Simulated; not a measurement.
**GaSb: single-point calculation**

- system: GaSb (F-43m, 2 atoms in the cell)
- method: DFT PBE0, scalar-relativistic, plane waves, PAW, no spin polarisation

It belongs to a series of runs on one base structure; here: volume × 1.000 of the coarse rest volume. Figures and captions count atoms from 1; the log counts them from 0 in places.

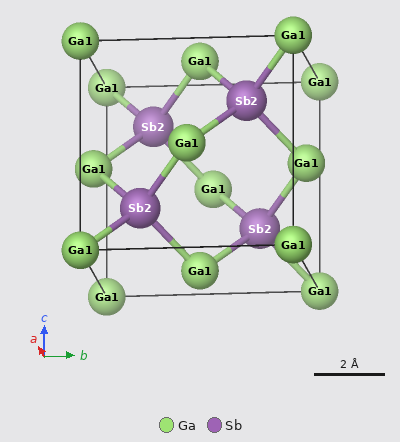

**Figure 1.** The structure as given in the input (ball-and-stick view of the cell 4 times as large as that of the calculation, set on its symmetry axes, seen at an oblique angle; atoms are numbered from 1 in the order of the input). An atom can appear more than once, as a periodic image. Near neighbours in the periodic cell (some may lie outside the picture): Ga has 4 Sb at 2.65 Å; Sb has 4 Ga at 2.65 Å.

### Input file
```yaml
crystal:
  lattice:
    - [0.0, 3.0656, 3.0656]
    - [3.0656, 0.0, 3.0656]
    - [3.0656, 3.0656, 0.0]
  atoms:
    - { symbol: Ga, position: [0.0, 0.0, 0.0] }
    - { symbol: Sb, position: [0.25, 0.25, 0.25] }
basis:
  ecutwfc: 420
kpoints:
  mp_grid: { grid: [6, 6, 6] }
hamiltonian:
  xc: pbe0
scf:
  occupations: { method: gaussian, width: 0.02 }
output:
  forces: true
  stress: true
  eigenvalues: true
```

Run on 4 threads of AMD EPYC (Zen 3), 192 GiB of memory available, shared host.

Launch command:
```bash
dft run input.yaml --threads 4 --pin off --max-ram 12288MiB --backend cpu --events-out ev --progress --plain --runs-dir out
```

### Output
```
Warning: output.stress: scf.convergence.dr2_threshold = 1e-7 eV (the SCF's general default) is looser than the 2e-10 eV advised for a printed stress (1e-10 eV for each atom of the cell: 2). What an SCF threshold leaves in a stress goes as its square root, and in the free energy as the threshold itself, and one threshold admits the most on a small cell: of the crystals measured, under no hybrid functional and no lock of the moments, on runs that ended without the residual-converged pass, on stresses that held no estimate of that error, the worst erred by over 100 MPa in a component at 1e-7 eV an atom and by under 5 at 1e-10. Set scf.convergence.dr2_threshold to 2e-10 eV or tighter. The threshold is an SCF's pass mark: one that does not reach it within its budget of iterations ends unconverged, or closes short of it on a stop that the run arms, and scf.convergence.dr2_threshold's page says what that costs each kind of run
Warning: output.stress: scf.exx.energy_threshold = 1e-6 eV is looser than the 2e-8 eV advised for a stress under a hybrid functional (1e-8 eV for each atom of the cell: 2). Every SCF of the exchange loop can meet its threshold on dr2 while the loop round them stops early: no threshold on dr2 bounds what that leaves in the stress. Set scf.exx.energy_threshold to 2e-8 eV or tighter. The threshold is the loop's pass mark: a loop that does not reach it within its budget of cycles ends unconverged, and scf.exx.energy_threshold's page has the law
Engine: dft, x86_64-unknown-linux-gnu
Pseudopotentials: kind: paw
Pseudopotential: Ga, paw, valence charge 13, recommended cutoff 420 eV (normal), Ga.paw
Pseudopotential: Sb, paw, valence charge 15, recommended cutoff 420 eV (normal), Sb.paw
Functional definition: PBE0
  parameter a = 0.25
  parameter kappa = 0.804
  parameter beta = 0.06672455060314922
  exchange = (1 - a)*pbe_x(kappa = kappa, mu = beta*pi^2/3) + a*exact_x
  correlation = pbe_c(beta = beta)
Crystal: 2 atoms, lattice volume = 57.620 Å³
Basis set: ecut = 420 eV, 1139 PW (Γ), exchange–correlation on 60×60×60 points (8 copies of the dense FFT grid, shifted against one another)
Bands: 18, of which v1, the nominal top of the filled ones, is band 14 counted from 1 (13 counted from 0)
Symmetry: 24 space group operations
Space group: F-43m (ITA 216), of the structure as read, at distance tolerance 3.9e-5 Å
k-points: 16 of 216 (time reversal used)
Non-local potential: Ga, projectors of the file, l = 0: 2, l = 1: 2, l = 2: 3, l = 3: 1
Non-local potential: Sb, projectors of the file, l = 0: 2, l = 1: 2, l = 2: 2, l = 3: 2
PAW form: soft (Blöchl's): semilocal exchange-correlation on the pseudo side does not see the compensation charge
PAW frozen core: Ga, regenerated for the run's functional, and the local potential with it (the file was generated under x = pbe(κ = 0.804, μ = 0.2195149727645171), c = pbe(β = 0.06672455060314922))
PAW frozen core: Sb, regenerated for the run's functional, and the local potential with it (the file was generated under x = pbe(κ = 0.804, μ = 0.2195149727645171), c = pbe(β = 0.06672455060314922))
PAW one-centre angular grid: Ga, 590 points (default); XC on 64 Gauss nodes
PAW one-centre angular grid: Sb, 590 points (default); XC on 64 Gauss nodes
Initial density: superposition of atomic densities (neutral atoms: chi_scale 0, normalization atom), corrected by the library's trained network
Initial wavefunctions: pseudopotential atomic-orbital guess
Functional: x = pbe(κ = 0.804, μ = 0.2195149727645171), c = pbe(β = 0.06672455060314922), warm-up for x = 0.75 pbe(κ = 0.804, μ = 0.2195149727645171) + 0.25 exact, c = pbe(β = 0.06672455060314922)
SCF iter   1: F=—  HF=-10267.794664 eV  |F-HF|=—  |Δ(HF+E_count)|=         —  Δρ=1.06e-3  dr2=1.17e-3  ethr=1.77e-3  ⟨swp⟩=6.6  Hψ=1113  notcnv=0
preconditioner: auto → none  [insulator: Δε(μ)=0.388 eV  Ē_g=14.555 eV  σ=0.020 eV  W_gap=0.69  n_scr=14 (ndim 8)  ℏωp=20.8 eV  f_vac=0.093  D(μ)=0.78/eV (n_scr^D=0)]
iter 2 solved again at ethr=3.97e-7 eV; its pass at ethr=4.18e-6 eV (dr2=1.11e-4 eV) is discarded
SCF iter   2: F=—  HF=-10267.795260 eV  |F-HF|=—  |Δ(HF+E_count)|=   5.97e-4  Δρ=3.65e-4  dr2=1.12e-4  ethr=3.97e-7  ⟨swp⟩=2.1  Hψ=1461  notcnv=0
SCF iter   3: F=—  HF=-10267.795312 eV  |F-HF|=—  |Δ(HF+E_count)|=   5.12e-5  Δρ=2.11e-4  dr2=2.59e-5  ethr=3.97e-7  ⟨swp⟩=4.0  Hψ=685  notcnv=0
SCF iter   4: F=—  HF=-10267.795336 eV  |F-HF|=—  |Δ(HF+E_count)|=   2.47e-5  Δρ=5.67e-5  dr2=1.28e-6  ethr=9.26e-8  ⟨swp⟩=3.3  Hψ=673  notcnv=0
SCF iter   5: F=—  HF=-10267.795339 eV  |F-HF|=—  |Δ(HF+E_count)|=   2.87e-6  Δρ=1.94e-5  dr2=1.40e-7  ethr=4.59e-9  ⟨swp⟩=3.1  Hψ=696  notcnv=0
SCF iter   6: F=—  HF=-10267.795340 eV  |F-HF|=—  |Δ(HF+E_count)|=   4.72e-7  Δρ=3.41e-6  dr2=3.47e-9  ethr=4.99e-10  ⟨swp⟩=3.7  Hψ=636  notcnv=0  defer=1
SCF iter   7: F=-10267.795340 eV  HF=-10267.795340 eV  |F-HF|=3.38e-10  |Δ(HF+E_count)|=   8.19e-9  Δρ=8.56e-7  dr2=1.66e-10  ethr=1.24e-11  ⟨swp⟩=4.1  Hψ=842  notcnv=0
SCF 1 converged in 7 iterations: F = -10267.795340 eV  dr2 = 1.66e-10
  greatest PAW one-centre occupation: 0.995 electrons in one spin orbital (limit 2), on the Sb atom at site 1 (counted from 0), in its partial waves of l = 2
Initial density: handed on by an earlier stage of this run
Initial wavefunctions: those handed on with the density
Functional: x = 0.75 pbe(κ = 0.804, μ = 0.2195149727645171) + 0.25 exact, c = pbe(β = 0.06672455060314922)
Frozen-core exchange: fock
iter 1 solved again at ethr=5.19e-5 eV; its pass at ethr=1.00e-1 eV (dr2=1.45e-2 eV) is discarded
SCF iter   1: F=—  HF=-10271.880188 eV  |F-HF|=—  |Δ(HF+E_count)|=         —  Δρ=1.09e-2  dr2=2.59e-2  ethr=5.19e-5  ⟨swp⟩=4.8  Hψ=1620  notcnv=0
eigensolver tolerance schedule calibrated: the retry pair's looser diagonalisation under-reported the residual by θ = 0.39 (0.12/decade); ethr = c·dr2/N_el runs at the constant in force after the calibration composes with the one it found (an armed cap, an earlier calibration), c = 7.2e-2
preconditioner: auto → none  [insulator: Δε(μ)=0.734 eV  Ē_g=17.891 eV  σ=0.020 eV  W_gap=1.00  n_scr=14 (ndim 8)  ℏωp=20.8 eV  f_vac=0.086  D(μ)=0.00/eV (n_scr^D=0)]
SCF iter   2: F=—  HF=-10271.869119 eV  |F-HF|=—  |Δ(HF+E_count)|=   1.11e-2  Δρ=2.63e-3  dr2=3.84e-3  ethr=5.19e-5  ⟨swp⟩=4.0  Hψ=807  notcnv=0
SCF iter   3: F=—  HF=-10271.868768 eV  |F-HF|=—  |Δ(HF+E_count)|=   3.51e-4  Δρ=1.69e-3  dr2=2.49e-3  ethr=4.56e-6  ⟨swp⟩=4.0  Hψ=789  notcnv=0
SCF iter   4: F=—  HF=-10271.868793 eV  |F-HF|=—  |Δ(HF+E_count)|=   2.60e-5  Δρ=1.71e-4  dr2=1.99e-3  ethr=1.38e-6  ⟨swp⟩=3.0  Hψ=608  notcnv=0
SCF iter   5: F=—  HF=-10271.868788 eV  |F-HF|=—  |Δ(HF+E_count)|=   5.43e-6  Δρ=2.39e-5  dr2=1.68e-7  ethr=4.10e-8  ⟨swp⟩=3.1  Hψ=657  notcnv=0
SCF iter   6: F=-10271.868788 eV  HF=-10271.868788 eV  |F-HF|=2.12e-8  |Δ(HF+E_count)|=   6.88e-8  Δρ=1.14e-5  dr2=4.36e-8  ethr=4.30e-10  ⟨swp⟩=4.1  Hψ=915  notcnv=0  defer=1
SCF 2 converged in 6 iterations: F = -10271.868788 eV  dr2 = 4.36e-8
  greatest PAW one-centre occupation: 0.996 electrons in one spin orbital (limit 2), on the Sb atom at site 1 (counted from 0), in its partial waves of l = 2
hybrid outer 1: dexx = +1.306e-2 eV, tail = 7.09e-3 eV
Frozen-core exchange: fock
SCF iter   1: F=—  HF=-10271.883634 eV  |F-HF|=—  |Δ(HF+E_count)|=         —  Δρ=1.14e-3  dr2=3.95e-4  ethr=1.27e-4  ⟨swp⟩=3.2  Hψ=605  notcnv=0
preconditioner: auto → none  [insulator: Δε(μ)=1.308 eV  Ē_g=17.749 eV  σ=0.020 eV  W_gap=1.00  n_scr=14 (ndim 8)  ℏωp=20.8 eV  f_vac=0.086  D(μ)=0.00/eV (n_scr^D=0)]
SCF iter   2: F=—  HF=-10271.883637 eV  |F-HF|=—  |Δ(HF+E_count)|=   2.64e-6  Δρ=3.61e-4  dr2=9.39e-5  ethr=1.15e-6  ⟨swp⟩=4.0  Hψ=817  notcnv=0
SCF iter   3: F=—  HF=-10271.883633 eV  |F-HF|=—  |Δ(HF+E_count)|=   3.44e-6  Δρ=5.63e-5  dr2=6.73e-5  ethr=1.01e-7  ⟨swp⟩=2.1  Hψ=514  notcnv=0
SCF iter   4: F=-10271.883992 eV  HF=-10271.883999 eV  |F-HF|=7.73e-6  |Δ(HF+E_count)|=   3.66e-4  Δρ=2.10e-4  dr2=1.68e-5  ethr=4.79e-9  ⟨swp⟩=5.1  Hψ=1057  notcnv=0
SCF 3 stopped early in 4 iterations: F = -10271.883992 eV  dr2 = 1.68e-5
hybrid outer 2: dexx = +4.424e-4 eV, tail = 8.88e-5 eV, Δε = 1.50e-1 eV (about 1.60e-2 eV left of the loop's levels)
Frozen-core exchange: fock
SCF iter   1: F=—  HF=-10271.883872 eV  |F-HF|=—  |Δ(HF+E_count)|=         —  Δρ=5.70e-5  dr2=6.91e-6  ethr=7.20e-7  ⟨swp⟩=3.1  Hψ=600  notcnv=0
preconditioner: auto → none  [insulator: Δε(μ)=1.331 eV  Ē_g=17.742 eV  σ=0.020 eV  W_gap=1.00  n_scr=14 (ndim 8)  ℏωp=20.8 eV  f_vac=0.086  D(μ)=0.00/eV (n_scr^D=0)]
SCF iter   2: F=—  HF=-10271.883872 eV  |F-HF|=—  |Δ(HF+E_count)|=   2.06e-7  Δρ=3.86e-5  dr2=5.91e-6  ethr=4.82e-9  ⟨swp⟩=3.4  Hψ=627  notcnv=0
SCF iter   3: F=—  HF=-10271.883872 eV  |F-HF|=—  |Δ(HF+E_count)|=   8.36e-8  Δρ=8.23e-6  dr2=5.53e-6  ethr=1.42e-9  ⟨swp⟩=2.6  Hψ=526  notcnv=0
SCF iter   4: F=—  HF=-10271.884011 eV  |F-HF|=—  |Δ(HF+E_count)|=   1.39e-4  Δρ=1.85e-5  dr2=1.59e-7  ethr=6.50e-11  ⟨swp⟩=5.1  Hψ=1108  notcnv=0  defer=1
SCF iter   5: F=—  HF=-10271.884011 eV  |F-HF|=—  |Δ(HF+E_count)|=   1.12e-8  Δρ=2.03e-5  dr2=1.51e-7  ethr=6.50e-11  ⟨swp⟩=4.0  Hψ=851  notcnv=0
SCF iter   6: F=—  HF=-10271.884011 eV  |F-HF|=—  |Δ(HF+E_count)|=   2.62e-8  Δρ=2.18e-6  dr2=4.23e-8  ethr=6.50e-11  ⟨swp⟩=4.0  Hψ=837  notcnv=0
SCF iter   7: F=-10271.884011 eV  HF=-10271.884011 eV  |F-HF|=4.42e-9  |Δ(HF+E_count)|=   2.79e-7  Δρ=4.33e-6  dr2=8.68e-9  ethr=5.56e-12  ⟨swp⟩=4.9  Hψ=970  notcnv=0
SCF 4 converged in 7 iterations: F = -10271.884011 eV  dr2 = 8.68e-9
  Residual-converged pass: ⟨swp⟩=2.0  Hψ=382  notcnv=0  max |occ|·‖R‖ = 2.4e-6 eV (tolerance 2.4e-6 eV)  dr2=8.68e-9  dr2_onsite=1.64e-9  max |Δocc| = 0.0e0
```

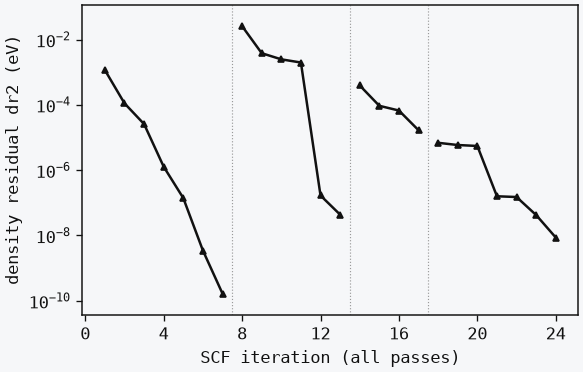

**Figure 2.** Convergence of the self-consistent field: density residual dr2 against the SCF iteration. The run starts with a semilocal functional; after that each stretch between dotted lines is one SCF of the hybrid functional between two exact rebuilds of the exchange operator by the outer loop. Early passes are stopped at a loose threshold. The passes take 7, 6, 4 and 7 iterations.

```
hybrid outer 3: dexx = +7.015e-7 eV, tail = 2.56e-8 eV, Δε = 1.95e-3 eV (about 1.24e-4 eV left of the loop's levels)
hybrid SCF converged: 3 outer / 17 inner (+7 warm-up), last move |dexx| = 7.01e-7 eV, tail = 2.56e-8 eV
Stability not checked: this state was not tested for a lower state beside it, because the functional holds exact exchange (a hybrid, or Hartree-Fock), whose exchange loop this test does not read (fock_operator; see scf.lower_state_search)
Free energy (F): -10271.884011 eV
Frozen-core exchange: fock
Harris-Foulkes:  -10271.884011 eV  (|F-HF|=4.42e-9)
Internal energy: -10271.884011 eV  (E = F + TS)
E sigma→0 (E₀):  -10271.884011 eV
Fermi energy:    7.657080 eV
--- Per-component energies (eV) ---
  E_band       = -336.802956
  E_kinetic    = 321.787480
  E_local      = -3926.133717  (includes V_loc(G=0)·N_el)
  E_nonlocal   = 789.185194
  E_hartree    = 1811.039080
  E_xc         = -159.160112
  E_vxc        = -118.533768  (∫ρ·V_xc dr)
  E_exx        = -100.225567  (= α·E_x^exact, valence–valence)
  E_paw        = -6519.927207  (= ΣΔE_a)
  E_vpaw       = -824.731057  (= ΣTr[D̂ρ^β])
  E_aug_tail   = -0.000122  (compensation charges beyond the density's cutoff)
  E_ewald      = -2488.549923
  E_core_change = 0.100882  (= ΣΔE_core)
  E_smearing   = -0.000000  (= −TS)
  E_closure    = 0.000000  (closes the sum)
  Σ components = -10271.884011   (vs F -10271.884011, Δ=-1.82e-12)
--- Forces (eV/Å), atoms counted from 1 ---
  atom   1  Ga     0.00000000    -0.00000000    -0.00000000
  atom   2  Sb    -0.00000000     0.00000000     0.00000000
  max |Σ_I F_I| component: 1.85e-17 eV/Å
--- Stress (GPa, compression-positive) ---
        0.004699      -0.000000      -0.000000
       -0.000000       0.004699       0.000000
       -0.000000       0.000000       0.004699
  P = ⅓ Tr σ = 0.0047 GPa (0.047 kbar)
--- Band table (eV; the first three rows and the last of 16) ---
  k-point 0: bands = ["-24.1125", "-24.1125", "-24.1125", "-24.0890", "-24.0890", "-10.8466", "-10.8466", "-10.8466", "-10.7964", "-10.7964", "-5.7099", "6.9888", "6.9888", "6.9888", "8.3250", "11.0584", "11.0584", "11.0584"]
  k-point 1: bands = ["-24.1122", "-24.1117", "-24.1117", "-24.0888", "-24.0888", "-10.8513", "-10.8438", "-10.8438", "-10.7968", "-10.7968", "-5.4000", "4.1600", "6.5613", "6.5613", "9.2402", "11.6418", "11.6418", "12.3085"]
  k-point 2: bands = ["-24.1117", "-24.1103", "-24.1103", "-24.0883", "-24.0883", "-10.8606", "-10.8387", "-10.8387", "-10.7972", "-10.7972", "-4.5683", "1.3143", "5.9549", "5.9549", "8.7885", "12.1186", "12.1186", "14.9663"]
  k-point 15: bands = ["-24.1132", "-24.1084", "-24.1062", "-24.0896", "-24.0866", "-10.8767", "-10.8284", "-10.8254", "-10.8035", "-10.7964", "-2.9464", "-0.3982", "3.4790", "3.6813", "10.8539", "11.0784", "14.6172", "14.6600"]
```

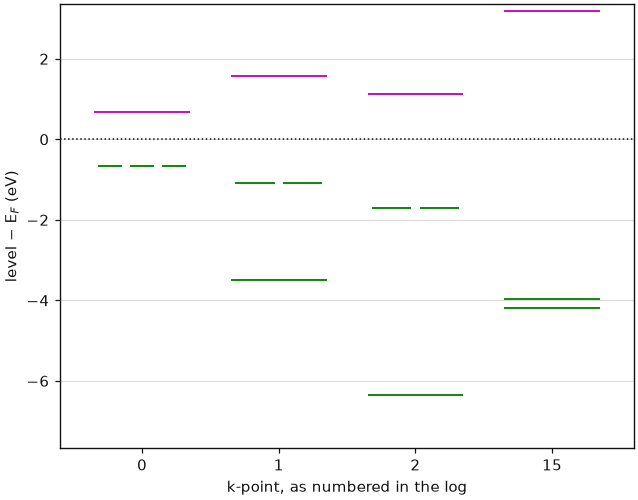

**Figure 3.** Kohn–Sham levels near the Fermi level (dotted) at the few k-points that the log prints; levels within 0.02 eV of each other stand side by side. Among these points the highest filled and lowest empty levels are 1.34 eV apart, which is the gap on the mesh.

### Results in brief

| quantity | value |
| --- | --- |
| outcome | converged |
| space group (tolerance 0.01 Å) | F-43m (216) |
| electrons treated | 28 |
| free energy | −10271.8840 eV |
| Fermi energy | 7.657 eV |
| gap on the k-point mesh | 1.34 eV |
| pressure | 0.00 GPa |
| largest force (length of the vector) | under 0.001 eV/Å |
| wall time | 32 s (CPU time 1.9 min) |
| peak memory | 1.8 GiB |

### Remarks

The program warns: the exchange loop's threshold is looser than advised for the stress; the SCF threshold is looser than advised for the printed stress.
